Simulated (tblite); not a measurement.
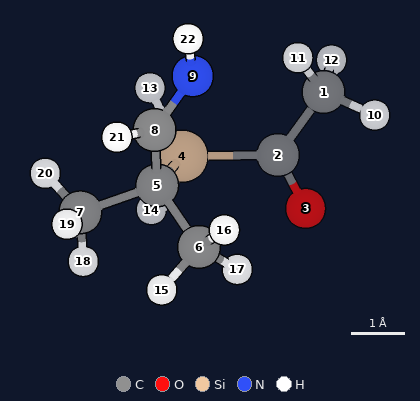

*The input geometry (ball-and-stick view, seen at a tilt; atoms are numbered from 1 in the order of the input).*

Bond lengths as drawn: C–C 1.47 to 1.54 Å, C–H 1.09 to 1.14 Å, C–N 1.25 Å, C–O 1.23 Å, C–Si 1.84 Å, H–N 1.05 Å and H–Si 1.46 to 1.49 Å.

## Geometry relaxation of C6H13NOSi (part 1 of 3)

System: C6H13NOSi.
Method: GFN2-xTB geometry optimisation, gas phase (tblite 0.8.0).

It belongs to a series of runs on one base structure; here: H on Si replaced by COCH3.

**Input**
```
{"job": {"kind": "relax", "xc": "GFN2-xTB", "basis": "xTB"}, "charge": 0, "multiplicity": 1}
C      2.767800     0.912300     0.858000
C      2.202100    -0.226500     0.053000
O      2.714000    -1.345200     0.142600
Si     0.763900    -0.028900    -1.071700
C     -0.859400    -0.252200    -0.227900
C     -0.915100    -1.384500     0.759000
C     -1.861900    -0.628300    -1.337300
C     -1.438700     0.947000     0.404700
N     -0.759500     1.877800     0.884000
H      3.084600     0.448800     1.829500
H      2.025900     1.714700     0.991700
H      3.631300     1.343300     0.317900
H      0.811100     1.247700    -1.774000
H      0.857400    -1.113500    -2.095600
H     -1.756700    -2.065900     0.487700
H     -1.229600    -0.957700     1.768900
H     -0.001800    -1.984400     0.819200
H     -1.573800    -1.639000    -1.663100
H     -2.845000    -0.649600    -0.768600
H     -1.856000     0.086600    -2.156600
H     -2.531500     1.015100     0.456500
H     -1.239300     2.701900     1.321500
```

The first line tells a small driver script what to run in tblite; the rest is the geometry in Å.

Launch command:
```bash
OMP_NUM_THREADS=1 python <driver script> task.json out
```

**What the program printed**
```
step      E/eV     max force
  0    -764.73149    2.474
  1    -765.00749    1.984
  2    -765.10067    1.302
  3    -765.15830    0.768
  4    -765.22192    0.609
  5    -765.25584    0.472
  6    -765.28419    0.385
  7    -765.30307    0.355
  8    -765.31823    0.431
  9    -765.32954    0.293
 10    -765.34081    0.257
 11    -765.35235    0.258
 12    -765.36463    0.296
 13    -765.37556    0.250
 14    -765.38398    0.169
 15    -765.39087    0.186
 16    -765.39718    0.201
 17    -765.40276    0.176
 18    -765.40723    0.150
 19    -765.41126    0.157
 20    -765.41551    0.175
 21    -765.42021    0.186
 22    -765.42561    0.196
 23    -765.43157    0.188
 24    -765.43745    0.181
 25    -765.44276    0.167
 26    -765.44792    0.165
 27    -765.45409    0.175
 28    -765.46144    0.221
 29    -765.46802    0.170
 30    -765.47286    0.145
 31    -765.47728    0.132
 32    -765.48241    0.187
 33    -765.48833    0.204
 34    -765.49385    0.189
 35    -765.49797    0.146
 36    -765.50084    0.102
 37    -765.50302    0.116
 38    -765.50472    0.164
 39    -765.50660    0.111
 40    -765.50933    0.121
 41    -765.51161    0.162
 42    -765.51510    0.160
 43    -765.51856    0.124
 44    -765.52242    0.151
 45    -765.52712    0.172
 46    -765.53283    0.218
 47    -765.53982    0.271
 48    -765.54394    0.348
 49    -765.55210    0.228
 50    -765.55744    0.134
 51    -765.56169    0.131
 52    -765.56361    0.100
 53    -765.56630    0.124
 54    -765.56931    0.138
 55    -765.57239    0.131
 56    -765.57534    0.115
 57    -765.57781    0.134
 58    -765.58017    0.128
 59    -765.58261    0.132
 60    -765.58539    0.112
 61    -765.58812    0.134
 62    -765.59055    0.092
 63    -765.59235    0.090
 64    -765.59408    0.155
 65    -765.59600    0.136
 66    -765.59930    0.109
 67    -765.60133    0.103
 68    -765.60371    0.108
 69    -765.60598    0.161
 70    -765.60824    0.093
 71    -765.61039    0.094
 72    -765.61178    0.125
 73    -765.61283    0.088
 74    -765.61353    0.063
 75    -765.61411    0.048
 76    -765.61462    0.057
 77    -765.61549    0.068
 78    -765.61636    0.069
 79    -765.61721    0.059
 80    -765.61800    0.060
 81    -765.61881    0.068
 82    -765.61958    0.075
 83    -765.62028    0.061
 84    -765.62086    0.053
 85    -765.62134    0.052
 86    -765.62180    0.066
 87    -765.62230    0.062
 88    -765.62279    0.052
 89    -765.62324    0.057
 90    -765.62361    0.045
 91    -765.62393    0.033
 92    -765.62417    0.037
 93    -765.62443    0.043
 94    -765.62474    0.034
 95    -765.62516    0.045
 96    -765.62579    0.060
 97    -765.62667    0.066
 98    -765.62766    0.061
 99    -765.62855    0.073
100    -765.62930    0.067
101    -765.63009    0.076
102    -765.63121    0.097
103    -765.63275    0.107
104    -765.63452    0.069
105    -765.63603    0.087
106    -765.63717    0.172
107    -765.63804    0.131
108    -765.63905    0.057
109    -765.64013    0.084
110    -765.64081    0.080
111    -765.64162    0.068
112    -765.64240    0.061
113    -765.64323    0.059
114    -765.64401    0.066
115    -765.64484    0.061
116    -765.64597    0.075
117    -765.64743    0.110
118    -765.64886    0.101
119    -765.64846    0.452
120    -765.65107    0.071
121    -765.65206    0.063
122    -765.65480    0.122
123    -765.65570    0.107
124    -765.65708    0.053
125    -765.65764    0.059
126    -765.65845    0.078
127    -765.65941    0.067
128    -765.66050    0.122
129    -765.66137    0.057
130    -765.66228    0.077
131    -765.66335    0.059
132    -765.66420    0.057
133    -765.66477    0.050
134    -765.66533    0.049
135    -765.66596    0.055
136    -765.66664    0.048
137    -765.66716    0.070
138    -765.66740    0.084
139    -765.66790    0.043
140    -765.66837    0.042
141    -765.66901    0.037
142    -765.66950    0.043
143    -765.66989    0.039
144    -765.67012    0.042
145    -765.67037    0.040
146    -765.67065    0.039
147    -765.67097    0.044
148    -765.67133    0.048
149    -765.67167    0.038
150    -765.67197    0.036
151    -765.67226    0.036
152    -765.67255    0.039
153    -765.67283    0.046
154    -765.67307    0.043
155    -765.67325    0.034
156    -765.67341    0.026
157    -765.67356    0.030
158    -765.67371    0.029
159    -765.67386    0.025
160    -765.67401    0.027
161    -765.67418    0.027
162    -765.67436    0.052
163    -765.67460    0.055
164    -765.67485    0.058
165    -765.67511    0.031
166    -765.67532    0.024
167    -765.67547    0.028
168    -765.67558    0.023
169    -765.67566    0.023
170    -765.67572    0.018
171    -765.67576    0.014
172    -765.67579    0.009
```

**Trajectory as extended XYZ (Å, eV, eV/Å), 22 of the 173 frames kept, from step=0 to step=172**
```
22
Properties=species:S:1:pos:R:3:forces:R:3 step=0 energy=-764.73149
C     2.7678    0.9123    0.8580   -0.0020  -0.1110   0.4310
C     2.2021   -0.2265    0.0530    1.9330  -1.1190   1.0650
O     2.7140   -1.3452    0.1426   -0.5390   0.9810  -0.0810
Si    0.7639   -0.0289   -1.0717    0.2530   0.2010  -1.8840
C    -0.8594   -0.2522   -0.2279   -1.4480   0.1130  -0.6170
C    -0.9151   -1.3845    0.7590   -1.1740  -0.6760   1.7550
C    -1.8619   -0.6283   -1.3373   -0.5330  -0.4250   1.0290
C    -1.4387    0.9470    0.4047   -0.4780   0.9790   0.5230
N    -0.7595    1.8778    0.8840    0.8500   1.1270   0.4360
H     3.0846    0.4488    1.8295   -0.0490   0.8160  -0.7810
H     2.0259    1.7147    0.9917    0.2570  -0.4470   0.0750
H     3.6313    1.3433    0.3179   -0.3340  -0.3560   0.3930
H     0.8111    1.2477   -1.7740   -0.0090   0.2140  -0.0070
H     0.8574   -1.1135   -2.0956    0.0480   0.2380   0.3200
H    -1.7567   -2.0659    0.4877    0.6880   0.2410   0.2720
H    -1.2296   -0.9577    1.7689    0.8410  -0.7560  -0.8960
H    -0.0018   -1.9844    0.8192   -0.2390   0.3330   0.2130
H    -1.5738   -1.6390   -1.6631   -0.5170   0.5050  -0.2850
H    -2.8450   -0.6496   -0.7686    0.6970  -0.1460  -1.3950
H    -1.8560    0.0866   -2.1566   -0.2280  -0.1970   0.0800
H    -2.5315    1.0151    0.4565   -0.2960  -0.4350  -0.1290
H    -1.2393    2.7019    1.3215    0.2760  -1.0810  -0.5190
22
Properties=species:S:1:pos:R:3:forces:R:3 step=8 energy=-765.31823
C     2.7711    0.8963    0.8783    0.0730   0.1260   0.0630
C     2.2581   -0.2598    0.0698    0.0090  -0.1230   0.1730
O     2.7394   -1.3701    0.1744   -0.1400   0.1770  -0.0700
Si    0.7778    0.0086   -1.1347    0.0030  -0.1400   0.1400
C    -0.9198   -0.2497   -0.2448   -0.1760  -0.0960   0.0640
C    -0.9489   -1.3851    0.8165    0.2050  -0.0500  -0.1390
C    -1.9174   -0.6406   -1.3378   -0.0730  -0.0050  -0.2770
C    -1.4349    0.9867    0.4162   -0.2530  -0.2710  -0.1460
N    -0.6990    1.8948    0.8595    0.3710   0.2130   0.0520
H     3.1343    0.5605    1.8492   -0.0310  -0.0460  -0.0230
H     2.0075    1.6612    1.0035    0.0290  -0.0760  -0.0620
H     3.6288    1.3182    0.3501   -0.1230   0.0380  -0.0370
H     0.8120    1.3222   -1.7935    0.0070  -0.1140   0.1110
H     0.8809   -1.1114   -2.0907    0.0250   0.1570   0.0430
H    -1.7278   -2.1006    0.5558    0.0140   0.0360   0.1320
H    -1.1395   -1.0215    1.8225   -0.0510   0.1720  -0.0090
H    -0.0086   -1.9269    0.8575    0.1020   0.0040  -0.0900
H    -1.6570   -1.6175   -1.7391   -0.0030   0.0320  -0.0650
H    -2.9358   -0.6999   -0.9529    0.0100   0.0270   0.0480
H    -1.9077    0.0766   -2.1593   -0.0070  -0.0140   0.0530
H    -2.5311    1.0125    0.4860   -0.1240  -0.0020   0.0820
H    -1.1930    2.6650    1.3126    0.1330  -0.0460  -0.0430
22
Properties=species:S:1:pos:R:3:forces:R:3 step=16 energy=-765.39718
C     2.7672    0.9015    0.8987   -0.0190   0.0870   0.0050
C     2.2334   -0.2680    0.1247    0.0420  -0.1140   0.0440
O     2.7254   -1.3750    0.1961   -0.0750   0.1240   0.0630
Si    0.7471    0.0012   -1.0667    0.0740  -0.0220  -0.0910
C    -0.9794   -0.2761   -0.2693   -0.0470  -0.1300  -0.0270
C    -0.9291   -1.3823    0.8118    0.0420  -0.0500  -0.0290
C    -1.9604   -0.6516   -1.3797   -0.0750  -0.0080  -0.1860
C    -1.4626    0.9622    0.4035    0.0080  -0.1010  -0.0570
N    -0.6439    1.8336    0.7811    0.1160   0.0530  -0.0150
H     3.1607    0.5938    1.8675   -0.0260  -0.0170  -0.0700
H     1.9855    1.6466    1.0092    0.0060   0.0210   0.0810
H     3.5894    1.3399    0.3304   -0.0660  -0.0410  -0.0120
H     0.8163    1.3008   -1.7189   -0.0060   0.1810   0.0220
H     0.9141   -1.0526   -2.0765   -0.0160  -0.0450   0.0180
H    -1.7020   -2.1293    0.6516   -0.0610   0.0130  -0.0470
H    -1.0765   -0.9587    1.8010    0.0000   0.0490   0.1010
H     0.0328   -1.8892    0.8203   -0.0260  -0.0400  -0.0450
H    -1.7011   -1.6067   -1.8301    0.0570  -0.0160   0.0730
H    -2.9858   -0.7184   -1.0181   -0.0040  -0.0210   0.1280
H    -1.9407    0.0951   -2.1721    0.0130   0.0410   0.0240
H    -2.5491    1.0273    0.5600   -0.0160  -0.0290   0.0240
H    -1.0519    2.6253    1.2746    0.0790   0.0640  -0.0070
22
Properties=species:S:1:pos:R:3:forces:R:3 step=25 energy=-765.44276
C     2.7313    0.9277    0.9192   -0.0080   0.0330  -0.0130
C     2.1788   -0.2462    0.1700    0.0500  -0.1010   0.0230
O     2.6563   -1.3539    0.2991   -0.1650  -0.0130  -0.0250
Si    0.7415    0.0310   -1.0809    0.0660  -0.0540   0.0750
C    -0.9861   -0.3048   -0.3059   -0.0200  -0.0890   0.0280
C    -0.9236   -1.3947    0.7883   -0.0110  -0.0590   0.0020
C    -1.9870   -0.6703   -1.3974   -0.0340  -0.0080  -0.1030
C    -1.4304    0.9350    0.3806    0.0400  -0.0510   0.0120
N    -0.5574    1.7863    0.6747    0.0640   0.0780   0.0090
H     3.1797    0.6020    1.8573    0.0280   0.0810  -0.0610
H     1.9568    1.6695    1.0840    0.0160   0.0040   0.0170
H     3.5082    1.3556    0.2833   -0.0380   0.0540   0.0950
H     0.8113    1.3875   -1.6178    0.0010  -0.0540  -0.0900
H     0.9269   -1.0457   -2.0703    0.0190   0.1270  -0.0150
H    -1.7367   -2.1088    0.6930   -0.0540  -0.0400  -0.1280
H    -1.0165   -0.9463    1.7745    0.0980   0.0520   0.0900
H     0.0192   -1.9358    0.7613   -0.0610  -0.0390  -0.0380
H    -1.7195   -1.6127   -1.8681    0.0220  -0.0060   0.0190
H    -2.9992   -0.7606   -1.0036    0.0020  -0.0240   0.0710
H    -1.9946    0.1016   -2.1658   -0.0050  -0.0210  -0.0050
H    -2.4998    1.0017    0.6258    0.0230   0.0740   0.0420
H    -0.8696    2.6012    1.1978   -0.0320   0.0560  -0.0050
22
Properties=species:S:1:pos:R:3:forces:R:3 step=33 energy=-765.48833
C     2.7125    0.9485    0.9379    0.0150   0.0560   0.0100
C     2.1237   -0.2343    0.2223    0.0850  -0.0500   0.0170
O     2.5013   -1.3709    0.4204   -0.0640   0.1630   0.0520
Si    0.7417    0.0611   -1.0808    0.0960  -0.0690  -0.0150
C    -0.9796   -0.3204   -0.3160    0.0290  -0.1270   0.0090
C    -0.9349   -1.4299    0.7611    0.0670  -0.0310  -0.0640
C    -1.9987   -0.6927   -1.3926    0.0050   0.0510  -0.0470
C    -1.3709    0.9321    0.3820   -0.0840  -0.1840  -0.0240
N    -0.4677    1.7778    0.5964   -0.1200   0.0650   0.0060
H     3.2295    0.6527    1.8505   -0.0150  -0.0290  -0.0640
H     1.9264    1.6678    1.1534    0.0190  -0.0540   0.0000
H     3.4310    1.4300    0.2715   -0.0820  -0.0830   0.0070
H     0.8093    1.4106   -1.6301    0.0110  -0.0290  -0.0830
H     0.9659   -0.9684   -2.1121    0.0100   0.0570   0.0430
H    -1.8056   -2.0793    0.6754    0.0050   0.0650   0.0810
H    -0.9213   -0.9888    1.7568   -0.0150  -0.0360   0.0210
H    -0.0442   -2.0499    0.6770   -0.0320   0.0410  -0.1060
H    -1.7191   -1.6288   -1.8794   -0.0090   0.1350   0.1000
H    -2.9907   -0.8162   -0.9533    0.0230   0.0150  -0.0620
H    -2.0495    0.0846   -2.1571   -0.0080  -0.0690   0.0770
H    -2.4149    1.0242    0.7082   -0.0070   0.0490   0.0020
H    -0.7545    2.6098    1.1077    0.0680   0.0640   0.0400
22
Properties=species:S:1:pos:R:3:forces:R:3 step=41 energy=-765.51161
C     2.7013    0.9633    0.9470    0.0220   0.0190  -0.0050
C     2.1002   -0.2226    0.2556   -0.0910   0.0080   0.0730
O     2.4187   -1.3593    0.5296   -0.0070  -0.0180  -0.0260
Si    0.7499    0.0742   -1.0788   -0.0380  -0.0660  -0.0250
C    -0.9770   -0.3248   -0.3112   -0.0140  -0.0640  -0.0410
C    -0.9305   -1.4524    0.7431    0.0420   0.0180  -0.0640
C    -2.0009   -0.6892   -1.3841   -0.0120   0.0220  -0.0520
C    -1.3642    0.9253    0.3941   -0.0550  -0.1330  -0.0750
N    -0.4539    1.7743    0.5545    0.0120   0.0710   0.0520
H     3.2604    0.6627    1.8310    0.0060   0.0130  -0.0010
H     1.9076    1.6606    1.2016    0.0580  -0.0090  -0.0080
H     3.3758    1.4519    0.2462   -0.0270   0.0310  -0.0050
H     0.8184    1.3962   -1.6908    0.0050   0.0190   0.0130
H     1.0057   -0.9316   -2.1250   -0.0220  -0.0510   0.0730
H    -1.8401   -2.0507    0.7089    0.0080   0.0280   0.0120
H    -0.8410   -1.0381    1.7456    0.0910   0.0000   0.0190
H    -0.0797   -2.1080    0.5757   -0.0330  -0.0130  -0.0050
H    -1.7091   -1.6191   -1.8702   -0.0220   0.0760   0.0070
H    -2.9918   -0.8285   -0.9476    0.0280   0.0170  -0.0100
H    -2.0692    0.0905   -2.1419    0.0430  -0.0310   0.0280
H    -2.3987    1.0248    0.7488    0.0390   0.0110   0.0170
H    -0.6921    2.6201    1.0671   -0.0320   0.0530   0.0240
```

Time and hardware: the GFN2-xTB geometry optimisation behind this (22 atoms in its input) needed 1.7 s on one thread of Arm Neoverse V1, with a peak memory of 0.18 GiB. The host was shared with other jobs.
